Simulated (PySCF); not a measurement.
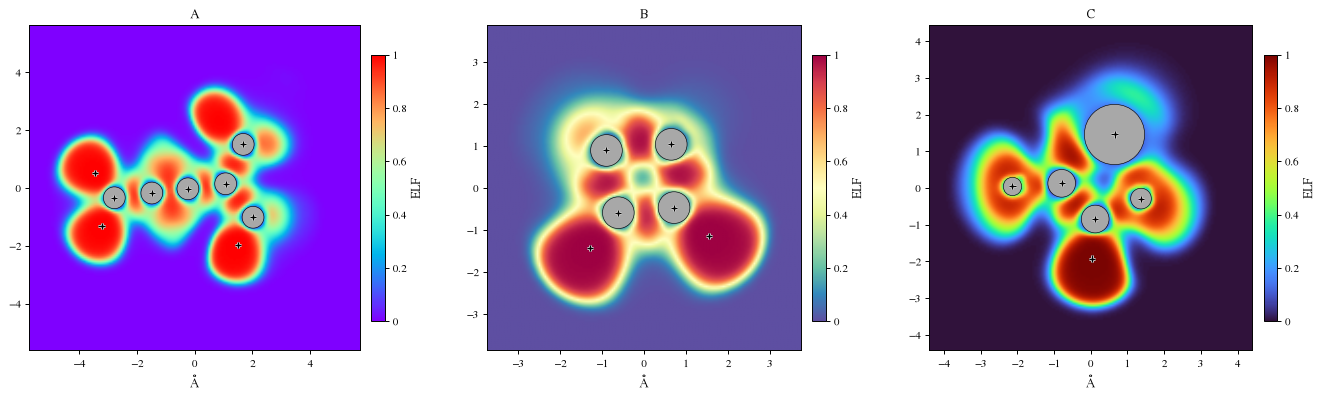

The electron localisation function of 3 systems, each on a plane through atoms (crosses mark nuclei in the plane; grey discs cover the cores).

These are results of PBE0/def2-SVPD, SCF density, gas phase (PySCF), not measurements.

System 1: C4H4F2, the plane of atoms C2, C4 and C5. Geometry: GFN2-xTB.

```
atom    x (Å)    y (Å)    z (Å)
   F  -1.5503  -0.8068   1.0475
   C  -0.8146  -0.4119  -0.0219
   F  -1.6333  -0.5512  -1.0946
   C   0.5675  -1.0004  -0.1441
   C   1.1529   0.1888  -0.0210
   C  -0.1296   0.9697   0.1180
   H   0.8961  -2.0115  -0.2784
   H   2.1747   0.5168  -0.0170
   H  -0.3584   1.6607  -0.6907
   H  -0.2961   1.4505   1.0797
```

System 2: C6H10Ge (SMILES C=C=C=C(C)[CH2][GeH3]), the plane of atoms C3, C4 and C5. Geometry: GFN2-xTB.

```
atom    x (Å)    y (Å)    z (Å)
   C   3.7004   0.2156   0.3010
   C   2.4286  -0.0279   0.1109
   C   1.2088  -0.2720  -0.0678
   C  -0.0664  -0.5204  -0.2842
   C  -0.7039  -1.8044   0.1495
   C  -0.9548   0.4760  -0.9533
  Ge  -2.1380   1.4229   0.3313
   H   4.1509   1.1390  -0.0257
   H   4.3437  -0.4978   0.7904
   H   0.0097  -2.4408   0.6669
   H  -1.0946  -2.3417  -0.7158
   H  -1.5421  -1.5924   0.8167
   H  -1.5861  -0.0247  -1.6916
   H  -0.3572   1.2275  -1.4727
   H  -1.3464   2.0997   1.4021
   H  -2.9581   2.4583  -0.3741
   H  -3.1014   0.4952   1.0065
```

System 3: C2H3FGeO, the plane of atoms C2, Ge5 and C3. Geometry: GFN2-xTB.

```yaml
atoms:
  - { symbol: F, position_ang: [1.5171, -0.2654, 1.7540] }
  - { symbol: C, position_ang: [0.7007, -0.0376, 0.7131] }
  - { symbol: C, position_ang: [0.7793, 0.8908, -0.2407] }
  - { symbol: O, position_ang: [-0.2758, 0.7452, -1.0950] }
  - { symbol: Ge, position_ang: [-0.9404, -0.7215, -0.1085] }
  - { symbol: H, position_ang: [1.4889, 1.6798, -0.4322] }
  - { symbol: H, position_ang: [-0.9474, -1.9284, -1.0170] }
  - { symbol: H, position_ang: [-2.3135, -0.3534, 0.4018] }
```

**Match each panel to its system.**

Panel A is system 2, C6H10Ge: the plane holds C and H. C–C (1.26 Å): the ELF peaks at about 0.90 between the atoms: a multiple bond. Panel B is system 1, C4H4F2: the plane holds C and H. C–C (1.33 Å): the ELF peaks at about 0.90 between the atoms (a multiple bond). Panel C is system 3, C2H3FGeO: the plane holds F, C, O, Ge and H. C–C (1.33 Å): the ELF peaks at about 0.90 between the atoms: a short, multiple covalent bond.

Timing: 3 timed runs behind this (TDDFT PBE0/def2-SVPD; inputs of 8 to 17 atoms) took 44 to 76 s of wall time each, on one thread of Intel Xeon or Intel Xeon at 2.5 GHz. The hosts were shared with other jobs, which can slow a run.
